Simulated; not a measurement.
**HBr (+2) (triplet): the potential curve near its minimum**

Aim: the potential curve near its minimum, for HBr (+2) (triplet), with the cost of each level. Charge +2. Spin multiplicity 3.

Program: an electronic-structure code. Level of theory: the levels named in each step. These are calculated values, not measurements.

### 1 The structure to begin with

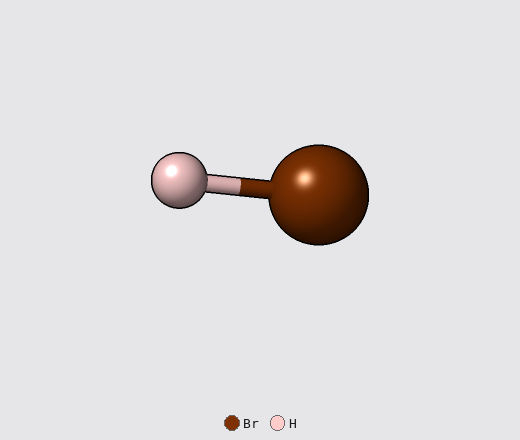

The starting structure, seen from a chosen angle (bromine brown, hydrogen pink).

Coordinates:

```xyz
2

Br    0.0000    0.0000    0.0000
H     0.0000    0.0000    1.5190
```

### 2 A rough first relaxation, PBE-D4/def2-SVP

This run stands in another session on the same molecule. It ended at:

```xyz
2

Br    0.0000    0.0000   -0.0294
H     0.0000    0.0000    1.5484
```

### 3 Relaxation, PBE0-D4/def2-TZVPP

This run stands in another session on the same molecule. It ended at:

```xyz
2

Br    0.0000    0.0000   -0.0205
H     0.0000    0.0000    1.5394
```

### 4 Bond length 1.3727 Å, PBE0-D4/def2-QZVPP

File input.yaml:

```yaml
crystal:
  periodic: [false, false, false]
  atoms:
    - { symbol: Br, position_ang: [0.0, 0.0, 0.0] }
    - { symbol: H, position_ang: [0.0, 0.0, 1.3727] }
magnetization:
  spin_polarized: true
  initial_magnetization: 2
total_charge: 2
basis:
  gaussian: { orbitals: def2-QZVPP.json }
hamiltonian:
  xc: pbe0
  dispersion: d4
```

Command:

```console
$ dft run input.yaml --threads 2 --pin off --max-ram 5120MiB --backend cpu --events-out ev --progress --plain --runs-dir out
```

What it wrote (excerpt; [...] marks lines left out):

```text
Warning: RAYON_NUM_THREADS=2 ignored (pool sized by the plan → 2); use --threads N
[...]
Functional definition: PBE0
[...]
617 factors; their error is unknown
[...]
mean field -70023.20669127 eV, -2573.3053824701 hartree, gradient 3.0e-5 eV, S^2 2.005213; 0 other end points of the search recorded, 0 dependent functions left out
reference -70023.20670925 eV, -2573.3053831309 hartree; 18, 16 occupied and 101, 103 virtual orbitals, 617 factors
Total energy: -70023.20975571 eV, -2573.3054950862 hartree
```

Wall time 1.1 s (2 threads of Oxide Virtual Turin-like (Zen 5), shared host); peak memory 0.19 GiB.

### 5 Bond length 1.4351 Å, PBE0-D4/def2-QZVPP

Changes to input.yaml since step 4:

```diff
@@ -4,3 +4,3 @@
     - { symbol: Br, position_ang: [0.0, 0.0, 0.0] }
-    - { symbol: H, position_ang: [0.0, 0.0, 1.3727] }
+    - { symbol: H, position_ang: [0.0, 0.0, 1.4351] }
 magnetization:
```

Command:

```console
$ dft run input.yaml --threads 2 --pin off --max-ram 5120MiB --backend cpu --events-out ev --progress --plain --runs-dir out
```

What it wrote (excerpt; [...] marks lines left out):

```text
Warning: RAYON_NUM_THREADS=2 ignored (pool sized by the plan → 2); use --threads N
[...]
[... 1 set-up line as earlier in the session ...]
[...]
617 factors; their error is unknown
[...]
mean field -70023.39240483 eV, -2573.3122073173 hartree, gradient 4.0e-5 eV, S^2 2.005542; 0 other end points of the search recorded, 0 dependent functions left out
reference -70023.39242288 eV, -2573.3122079807 hartree; 18, 16 occupied and 101, 103 virtual orbitals, 617 factors
Total energy: -70023.39542254 eV, -2573.3123182161 hartree
```

Run time: 1.1 s. Hardware: 2 threads of Oxide Virtual Turin-like (Zen 5), shared host; peak memory 0.2 GiB.

### 6 Bond length 1.4897 Å, PBE0-D4/def2-QZVPP

Changes to input.yaml since step 5:

```diff
@@ -4,3 +4,3 @@
     - { symbol: Br, position_ang: [0.0, 0.0, 0.0] }
-    - { symbol: H, position_ang: [0.0, 0.0, 1.4351] }
+    - { symbol: H, position_ang: [0.0, 0.0, 1.4897] }
 magnetization:
```

Command:

```console
$ dft run input.yaml --threads 2 --pin off --max-ram 5120MiB --backend cpu --events-out ev --progress --plain --runs-dir out
```

What it wrote (excerpt; [...] marks lines left out):

```text
Warning: RAYON_NUM_THREADS=2 ignored (pool sized by the plan → 2); use --threads N
[...]
[... 1 set-up line as earlier in the session ...]
[...]
617 factors; their error is unknown
[...]
mean field -70023.47804543 eV, -2573.3153545513 hartree, gradient 4.4e-5 eV, S^2 2.005929; 0 other end points of the search recorded, 0 dependent functions left out
reference -70023.47806353 eV, -2573.3153552167 hartree; 18, 16 occupied and 101, 103 virtual orbitals, 617 factors
Total energy: -70023.48102368 eV, -2573.3154640000 hartree
```

Run time: 0.74 s. Hardware: 2 threads of Oxide Virtual Turin-like (Zen 5), shared host; peak memory 0.2 GiB.

### 7 Bond length 1.5287 Å, PBE0-D4/def2-QZVPP

Changes to input.yaml since step 6:

```diff
@@ -4,3 +4,3 @@
     - { symbol: Br, position_ang: [0.0, 0.0, 0.0] }
-    - { symbol: H, position_ang: [0.0, 0.0, 1.4897] }
+    - { symbol: H, position_ang: [0.0, 0.0, 1.5287] }
 magnetization:
```

Command:

```console
$ dft run input.yaml --threads 2 --pin off --max-ram 5120MiB --backend cpu --events-out ev --progress --plain --runs-dir out
```

What it wrote (excerpt; [...] marks lines left out):

```text
Warning: RAYON_NUM_THREADS=2 ignored (pool sized by the plan → 2); use --threads N
[...]
[... 1 set-up line as earlier in the session ...]
[...]
617 factors; their error is unknown
[...]
mean field -70023.50590017 eV, -2573.3163781942 hartree, gradient 5.1e-5 eV, S^2 2.006275; 0 other end points of the search recorded, 0 dependent functions left out
reference -70023.50591833 eV, -2573.3163788615 hartree; 18, 16 occupied and 101, 103 virtual orbitals, 617 factors
Total energy: -70023.50885116 eV, -2573.3164866410 hartree
```

Wall time 1.1 s (2 threads of Oxide Virtual Turin-like (Zen 5), shared host); peak memory 0.2 GiB.

### 8 Bond length 1.5599 Å, PBE0-D4/def2-QZVPP

Changes to input.yaml since step 7:

```diff
@@ -4,3 +4,3 @@
     - { symbol: Br, position_ang: [0.0, 0.0, 0.0] }
-    - { symbol: H, position_ang: [0.0, 0.0, 1.5287] }
+    - { symbol: H, position_ang: [0.0, 0.0, 1.5599] }
 magnetization:
```

Command:

```console
$ dft run input.yaml --threads 2 --pin off --max-ram 5120MiB --backend cpu --events-out ev --progress --plain --runs-dir out
```

What it wrote (excerpt; [...] marks lines left out):

```text
Warning: RAYON_NUM_THREADS=2 ignored (pool sized by the plan → 2); use --threads N
[...]
[... 1 set-up line as earlier in the session ...]
[...]
617 factors; their error is unknown
[...]
mean field -70023.51231386 eV, -2573.3166138931 hartree, gradient 6.0e-6 eV, S^2 2.006601; 0 other end points of the search recorded, 0 dependent functions left out
reference -70023.51233207 eV, -2573.3166145622 hartree; 18, 16 occupied and 101, 103 virtual orbitals, 617 factors
Total energy: -70023.51524368 eV, -2573.3167215619 hartree
```

Run time: 0.94 s. Hardware: 2 threads of Oxide Virtual Turin-like (Zen 5), shared host; peak memory 0.2 GiB.

### 9 Bond length 1.5989 Å, PBE0-D4/def2-QZVPP

Changes to input.yaml since step 8:

```diff
@@ -4,3 +4,3 @@
     - { symbol: Br, position_ang: [0.0, 0.0, 0.0] }
-    - { symbol: H, position_ang: [0.0, 0.0, 1.5599] }
+    - { symbol: H, position_ang: [0.0, 0.0, 1.5989] }
 magnetization:
```

Command:

```console
$ dft run input.yaml --threads 2 --pin off --max-ram 5120MiB --backend cpu --events-out ev --progress --plain --runs-dir out
```

What it wrote (excerpt; [...] marks lines left out):

```text
Warning: RAYON_NUM_THREADS=2 ignored (pool sized by the plan → 2); use --threads N
[...]
[... 1 set-up line as earlier in the session ...]
[...]
617 factors; their error is unknown
[...]
mean field -70023.50424504 eV, -2573.3163173692 hartree, gradient 7.0e-6 eV, S^2 2.007081; 0 other end points of the search recorded, 0 dependent functions left out
reference -70023.50426332 eV, -2573.3163180412 hartree; 18, 16 occupied and 101, 103 virtual orbitals, 617 factors
Total energy: -70023.50714940 eV, -2573.3164241025 hartree
```

Wall time 0.96 s (2 threads of Oxide Virtual Turin-like (Zen 5), shared host); peak memory 0.2 GiB.

### 10 Bond length 1.6457 Å, PBE0-D4/def2-QZVPP

Changes to input.yaml since step 9:

```diff
@@ -4,3 +4,3 @@
     - { symbol: Br, position_ang: [0.0, 0.0, 0.0] }
-    - { symbol: H, position_ang: [0.0, 0.0, 1.5989] }
+    - { symbol: H, position_ang: [0.0, 0.0, 1.6457] }
 magnetization:
```

Command:

```console
$ dft run input.yaml --threads 2 --pin off --max-ram 5120MiB --backend cpu --events-out ev --progress --plain --runs-dir out
```

What it wrote (excerpt; [...] marks lines left out):

```text
Warning: RAYON_NUM_THREADS=2 ignored (pool sized by the plan → 2); use --threads N
[...]
[... 1 set-up line as earlier in the session ...]
[...]
617 factors; their error is unknown
[...]
mean field -70023.47592746 eV, -2573.3152767175 hartree, gradient 8.6e-6 eV, S^2 2.007778; 0 other end points of the search recorded, 0 dependent functions left out
reference -70023.47594588 eV, -2573.3152773942 hartree; 18, 16 occupied and 101, 103 virtual orbitals, 617 factors
Total energy: -70023.47880340 eV, -2573.3153824065 hartree
```

Run time: 0.95 s. Hardware: 2 threads of Oxide Virtual Turin-like (Zen 5), shared host; peak memory 0.2 GiB.

### 11 Bond length 1.7003 Å, PBE0-D4/def2-QZVPP

Changes to input.yaml since step 10:

```diff
@@ -4,3 +4,3 @@
     - { symbol: Br, position_ang: [0.0, 0.0, 0.0] }
-    - { symbol: H, position_ang: [0.0, 0.0, 1.6457] }
+    - { symbol: H, position_ang: [0.0, 0.0, 1.7003] }
 magnetization:
```

Command:

```console
$ dft run input.yaml --threads 2 --pin off --max-ram 5120MiB --backend cpu --events-out ev --progress --plain --runs-dir out
```

What it wrote (excerpt; [...] marks lines left out):

```text
Warning: RAYON_NUM_THREADS=2 ignored (pool sized by the plan → 2); use --threads N
[...]
[... 1 set-up line as earlier in the session ...]
[...]
617 factors; their error is unknown
[...]
mean field -70023.42397508 eV, -2573.3133675029 hartree, gradient 1.1e-5 eV, S^2 2.008794; 0 other end points of the search recorded, 0 dependent functions left out
reference -70023.42399369 eV, -2573.3133681868 hartree; 18, 16 occupied and 101, 103 virtual orbitals, 617 factors
Total energy: -70023.42682329 eV, -2573.3134721726 hartree
```

Run time: 1 s. Hardware: 2 threads of Oxide Virtual Turin-like (Zen 5), shared host; peak memory 0.2 GiB.

### 12 Bond length 1.7783 Å, PBE0-D4/def2-QZVPP

Changes to input.yaml since step 11:

```diff
@@ -4,3 +4,3 @@
     - { symbol: Br, position_ang: [0.0, 0.0, 0.0] }
-    - { symbol: H, position_ang: [0.0, 0.0, 1.7003] }
+    - { symbol: H, position_ang: [0.0, 0.0, 1.7783] }
 magnetization:
```

Command:

```console
$ dft run input.yaml --threads 2 --pin off --max-ram 5120MiB --backend cpu --events-out ev --progress --plain --runs-dir out
```

What it wrote (excerpt; [...] marks lines left out):

```text
Warning: RAYON_NUM_THREADS=2 ignored (pool sized by the plan → 2); use --threads N
[...]
[... 1 set-up line as earlier in the session ...]
[...]
617 factors; their error is unknown
[...]
mean field -70023.32710579 eV, -2573.3098076219 hartree, gradient 1.6e-5 eV, S^2 2.010718; 0 other end points of the search recorded, 0 dependent functions left out
reference -70023.32712478 eV, -2573.3098083197 hartree; 18, 16 occupied and 101, 103 virtual orbitals, 617 factors
Total energy: -70023.32994296 eV, -2573.3099118860 hartree
```

Wall time 1.2 s (2 threads of Oxide Virtual Turin-like (Zen 5), shared host); peak memory 0.2 GiB.

### 13 Bond length 1.3727 Å, PBE-D4/def2-QZVPP

File input.yaml:

```yaml
crystal:
  periodic: [false, false, false]
  atoms:
    - { symbol: Br, position_ang: [0.0, 0.0, 0.0] }
    - { symbol: H, position_ang: [0.0, 0.0, 1.3727] }
magnetization:
  spin_polarized: true
  initial_magnetization: 2
total_charge: 2
basis:
  gaussian: { orbitals: def2-QZVPP.json }
hamiltonian:
  xc: pbe
  dispersion: d4
```

Command:

```console
$ dft run input.yaml --threads 2 --pin off --max-ram 5120MiB --backend cpu --events-out ev --progress --plain --runs-dir out
```

What it wrote (excerpt; [...] marks lines left out):

```text
Warning: RAYON_NUM_THREADS=2 ignored (pool sized by the plan → 2); use --threads N
[...]
Functional definition: PBE
[...]
539 factors; their error is unknown
[...]
mean field -70020.83204290 eV, -2573.2181157520 hartree, gradient 2.2e-5 eV, S^2 2.003742; 0 other end points of the search recorded, 0 dependent functions left out
reference -70020.83206746 eV, -2573.2181166544 hartree; 18, 16 occupied and 101, 103 virtual orbitals, 539 factors
Total energy: -70020.83581303 eV, -2573.2182543018 hartree
```

It took 0.74 s on 2 threads of Oxide Virtual Turin-like (Zen 5), shared host; peak memory 0.17 GiB.

### 14 Bond length 1.4351 Å, PBE-D4/def2-QZVPP

Changes to input.yaml since step 13:

```diff
@@ -4,3 +4,3 @@
     - { symbol: Br, position_ang: [0.0, 0.0, 0.0] }
-    - { symbol: H, position_ang: [0.0, 0.0, 1.3727] }
+    - { symbol: H, position_ang: [0.0, 0.0, 1.4351] }
 magnetization:
```

Command:

```console
$ dft run input.yaml --threads 2 --pin off --max-ram 5120MiB --backend cpu --events-out ev --progress --plain --runs-dir out
```

What it wrote (excerpt; [...] marks lines left out):

```text
Warning: RAYON_NUM_THREADS=2 ignored (pool sized by the plan → 2); use --threads N
[...]
[... 1 set-up line as earlier in the session ...]
[...]
539 factors; their error is unknown
[...]
mean field -70021.03341726 eV, -2573.2255161231 hartree, gradient 1.8e-5 eV, S^2 2.004070; 0 other end points of the search recorded, 0 dependent functions left out
reference -70021.03344194 eV, -2573.2255170302 hartree; 18, 16 occupied and 101, 103 virtual orbitals, 539 factors
Total energy: -70021.03712935 eV, -2573.2256525400 hartree
```

Wall time 1 s (2 threads of Oxide Virtual Turin-like (Zen 5), shared host); peak memory 0.17 GiB.

### 15 Bond length 1.4897 Å, PBE-D4/def2-QZVPP

Changes to input.yaml since step 14:

```diff
@@ -4,3 +4,3 @@
     - { symbol: Br, position_ang: [0.0, 0.0, 0.0] }
-    - { symbol: H, position_ang: [0.0, 0.0, 1.4351] }
+    - { symbol: H, position_ang: [0.0, 0.0, 1.4897] }
 magnetization:
```

Command:

```console
$ dft run input.yaml --threads 2 --pin off --max-ram 5120MiB --backend cpu --events-out ev --progress --plain --runs-dir out
```

What it wrote (excerpt; [...] marks lines left out):

```text
Warning: RAYON_NUM_THREADS=2 ignored (pool sized by the plan → 2); use --threads N
[...]
[... 1 set-up line as earlier in the session ...]
[...]
539 factors; their error is unknown
[...]
mean field -70021.13264787 eV, -2573.2291627809 hartree, gradient 1.8e-5 eV, S^2 2.004440; 0 other end points of the search recorded, 0 dependent functions left out
reference -70021.13267271 eV, -2573.2291636936 hartree; 18, 16 occupied and 101, 103 virtual orbitals, 539 factors
Total energy: -70021.13631087 eV, -2573.2292973938 hartree
```

It took 0.98 s on 2 threads of Oxide Virtual Turin-like (Zen 5), shared host; peak memory 0.17 GiB.

### 16 Bond length 1.5287 Å, PBE-D4/def2-QZVPP

Changes to input.yaml since step 15:

```diff
@@ -4,3 +4,3 @@
     - { symbol: Br, position_ang: [0.0, 0.0, 0.0] }
-    - { symbol: H, position_ang: [0.0, 0.0, 1.4897] }
+    - { symbol: H, position_ang: [0.0, 0.0, 1.5287] }
 magnetization:
```

Command:

```console
$ dft run input.yaml --threads 2 --pin off --max-ram 5120MiB --backend cpu --events-out ev --progress --plain --runs-dir out
```

What it wrote (excerpt; [...] marks lines left out):

```text
Warning: RAYON_NUM_THREADS=2 ignored (pool sized by the plan → 2); use --threads N
[...]
[... 1 set-up line as earlier in the session ...]
[...]
539 factors; their error is unknown
[...]
mean field -70021.17002879 eV, -2573.2305365044 hartree, gradient 2.4e-5 eV, S^2 2.004763; 0 other end points of the search recorded, 0 dependent functions left out
reference -70021.17005377 eV, -2573.2305374223 hartree; 18, 16 occupied and 101, 103 virtual orbitals, 539 factors
Total energy: -70021.17365781 eV, -2573.2306698684 hartree
```

It took 0.98 s on 2 threads of Oxide Virtual Turin-like (Zen 5), shared host; peak memory 0.16 GiB.

### 17 Bond length 1.5599 Å, PBE-D4/def2-QZVPP

Changes to input.yaml since step 16:

```diff
@@ -4,3 +4,3 @@
     - { symbol: Br, position_ang: [0.0, 0.0, 0.0] }
-    - { symbol: H, position_ang: [0.0, 0.0, 1.5287] }
+    - { symbol: H, position_ang: [0.0, 0.0, 1.5599] }
 magnetization:
```

Command:

```console
$ dft run input.yaml --threads 2 --pin off --max-ram 5120MiB --backend cpu --events-out ev --progress --plain --runs-dir out
```

What it wrote (excerpt; [...] marks lines left out):

```text
Warning: RAYON_NUM_THREADS=2 ignored (pool sized by the plan → 2); use --threads N
[...]
[... 1 set-up line as earlier in the session ...]
[...]
539 factors; their error is unknown
[...]
mean field -70021.18390652 eV, -2573.2310465017 hartree, gradient 2.7e-5 eV, S^2 2.005062; 0 other end points of the search recorded, 0 dependent functions left out
reference -70021.18393164 eV, -2573.2310474245 hartree; 18, 16 occupied and 101, 103 virtual orbitals, 539 factors
Total energy: -70021.18750911 eV, -2573.2311788941 hartree
```

It took 0.88 s on 2 threads of Oxide Virtual Turin-like (Zen 5), shared host; peak memory 0.16 GiB.

### 18 Bond length 1.5989 Å, PBE-D4/def2-QZVPP

Changes to input.yaml since step 17:

```diff
@@ -4,3 +4,3 @@
     - { symbol: Br, position_ang: [0.0, 0.0, 0.0] }
-    - { symbol: H, position_ang: [0.0, 0.0, 1.5599] }
+    - { symbol: H, position_ang: [0.0, 0.0, 1.5989] }
 magnetization:
```

Command:

```console
$ dft run input.yaml --threads 2 --pin off --max-ram 5120MiB --backend cpu --events-out ev --progress --plain --runs-dir out
```

What it wrote (excerpt; [...] marks lines left out):

```text
Warning: RAYON_NUM_THREADS=2 ignored (pool sized by the plan → 2); use --threads N
[...]
[... 1 set-up line as earlier in the session ...]
[...]
539 factors; their error is unknown
[...]
mean field -70021.18492643 eV, -2573.2310839827 hartree, gradient 7.4e-6 eV, S^2 2.005495; 0 other end points of the search recorded, 0 dependent functions left out
reference -70021.18495174 eV, -2573.2310849127 hartree; 18, 16 occupied and 101, 103 virtual orbitals, 539 factors
Total energy: -70021.18849715 eV, -2573.2312152040 hartree
```

Wall time 0.97 s (2 threads of Oxide Virtual Turin-like (Zen 5), shared host); peak memory 0.16 GiB.

### 19 Bond length 1.6457 Å, PBE-D4/def2-QZVPP

Changes to input.yaml since step 18:

```diff
@@ -4,3 +4,3 @@
     - { symbol: Br, position_ang: [0.0, 0.0, 0.0] }
-    - { symbol: H, position_ang: [0.0, 0.0, 1.5989] }
+    - { symbol: H, position_ang: [0.0, 0.0, 1.6457] }
 magnetization:
```

Command:

```console
$ dft run input.yaml --threads 2 --pin off --max-ram 5120MiB --backend cpu --events-out ev --progress --plain --runs-dir out
```

What it wrote (excerpt; [...] marks lines left out):

```text
Warning: RAYON_NUM_THREADS=2 ignored (pool sized by the plan → 2); use --threads N
[...]
[... 1 set-up line as earlier in the session ...]
[...]
539 factors; their error is unknown
[...]
mean field -70021.16710148 eV, -2573.2304289278 hartree, gradient 9.1e-6 eV, S^2 2.006115; 0 other end points of the search recorded, 0 dependent functions left out
reference -70021.16712707 eV, -2573.2304298681 hartree; 18, 16 occupied and 101, 103 virtual orbitals, 539 factors
Total energy: -70021.17063647 eV, -2573.2305588361 hartree
```

It took 1 s on 2 threads of Oxide Virtual Turin-like (Zen 5), shared host; peak memory 0.17 GiB.

### 20 Bond length 1.7003 Å, PBE-D4/def2-QZVPP

Changes to input.yaml since step 19:

```diff
@@ -4,3 +4,3 @@
     - { symbol: Br, position_ang: [0.0, 0.0, 0.0] }
-    - { symbol: H, position_ang: [0.0, 0.0, 1.6457] }
+    - { symbol: H, position_ang: [0.0, 0.0, 1.7003] }
 magnetization:
```

Command:

```console
$ dft run input.yaml --threads 2 --pin off --max-ram 5120MiB --backend cpu --events-out ev --progress --plain --runs-dir out
```

What it wrote (excerpt; [...] marks lines left out):

```text
Warning: RAYON_NUM_THREADS=2 ignored (pool sized by the plan → 2); use --threads N
[...]
[... 1 set-up line as earlier in the session ...]
[...]
539 factors; their error is unknown
[...]
mean field -70021.12673917 eV, -2573.2289456402 hartree, gradient 1.5e-5 eV, S^2 2.007008; 0 other end points of the search recorded, 0 dependent functions left out
reference -70021.12676514 eV, -2573.2289465945 hartree; 18, 16 occupied and 101, 103 virtual orbitals, 539 factors
Total energy: -70021.13023896 eV, -2573.2290742550 hartree
```

Run time: 0.91 s. Hardware: 2 threads of Oxide Virtual Turin-like (Zen 5), shared host; peak memory 0.17 GiB.

### 21 Bond length 1.7783 Å, PBE-D4/def2-QZVPP

Changes to input.yaml since step 20:

```diff
@@ -4,3 +4,3 @@
     - { symbol: Br, position_ang: [0.0, 0.0, 0.0] }
-    - { symbol: H, position_ang: [0.0, 0.0, 1.7003] }
+    - { symbol: H, position_ang: [0.0, 0.0, 1.7783] }
 magnetization:
```

Command:

```console
$ dft run input.yaml --threads 2 --pin off --max-ram 5120MiB --backend cpu --events-out ev --progress --plain --runs-dir out
```

What it wrote (excerpt; [...] marks lines left out):

```text
Warning: RAYON_NUM_THREADS=2 ignored (pool sized by the plan → 2); use --threads N
[...]
[... 1 set-up line as earlier in the session ...]
[...]
539 factors; their error is unknown
[...]
mean field -70021.04506870 eV, -2573.2259443058 hartree, gradient 1.9e-5 eV, S^2 2.008685; 0 other end points of the search recorded, 0 dependent functions left out
reference -70021.04509531 eV, -2573.2259452834 hartree; 18, 16 occupied and 101, 103 virtual orbitals, 539 factors
Total energy: -70021.04855289 eV, -2573.2260723474 hartree
```

Run time: 0.92 s. Hardware: 2 threads of Oxide Virtual Turin-like (Zen 5), shared host; peak memory 0.16 GiB.

### 22 Bond length 1.3727 Å, r2SCAN-D4/def2-QZVPP

File input.yaml:

```yaml
crystal:
  periodic: [false, false, false]
  atoms:
    - { symbol: Br, position_ang: [0.0, 0.0, 0.0] }
    - { symbol: H, position_ang: [0.0, 0.0, 1.3727] }
magnetization:
  spin_polarized: true
  initial_magnetization: 2
total_charge: 2
basis:
  gaussian: { orbitals: def2-QZVPP.json }
hamiltonian:
  xc: r2scan
  dispersion: d4
```

Command:

```console
$ dft run input.yaml --threads 2 --pin off --max-ram 5120MiB --backend cpu --events-out ev --progress --plain --runs-dir out
```

What it wrote (excerpt; [...] marks lines left out):

```text
Warning: RAYON_NUM_THREADS=2 ignored (pool sized by the plan → 2); use --threads N
[...]
Functional definition: r2SCAN
[...]
539 factors; their error is unknown
[...]
mean field -70030.79665560 eV, -2573.5843085145 hartree, gradient 4.5e-5 eV, S^2 2.006853; 0 other end points of the search recorded, 0 dependent functions left out
reference -70030.79666222 eV, -2573.5843087578 hartree; 18, 16 occupied and 101, 103 virtual orbitals, 539 factors
Total energy: -70030.79746743 eV, -2573.5843383485 hartree
```

It took 1.7 s on 2 threads of Oxide Virtual Turin-like (Zen 5), shared host; peak memory 0.19 GiB.

(Part 1 of 3 ends here.)
